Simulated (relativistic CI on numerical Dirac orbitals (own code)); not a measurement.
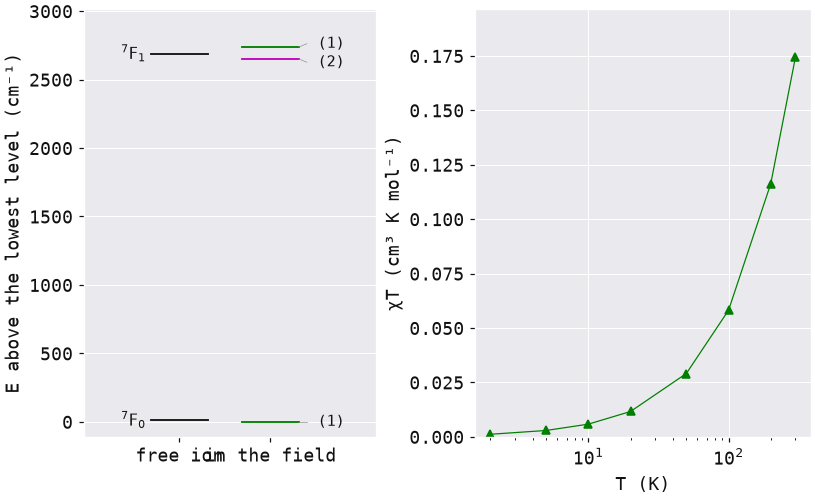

Levels and susceptibility of an f-shell ion of charge +4 in a field of D3h symmetry with B20 = 370, B40 = −830, B60 = −1,050, B66 = 1,160 cm⁻¹ (Wybourne parameters). Labels give the double-group representation and, in brackets, the degeneracy; the lowest 3 of 2004 levels are drawn. Level of the calculation: relativistic configuration interaction, KLI exchange-only orbitals, Breit term, model QED, unscaled Slater integrals. One open-shell configuration in a parametric field without covalency; powder susceptibility by Van Vleck's formula.

Which ion is it? Describe its ground state.

Answer. Cm⁴⁺, 5f⁶. The free ion's lowest level is ⁷F₀. The ground level is a singlet, with total spin S = 2.53 and J = 0.03 (from expectation values). The next level lies at 2,650 cm⁻¹. The field lowers the ground state by 12 cm⁻¹ against the free ion. χT is close to 0 cm³ K mol⁻¹ at 2 K, 0.0291 at 50 K and 0.174 at 300 K, an effective moment of 1.18 μB at room temperature.
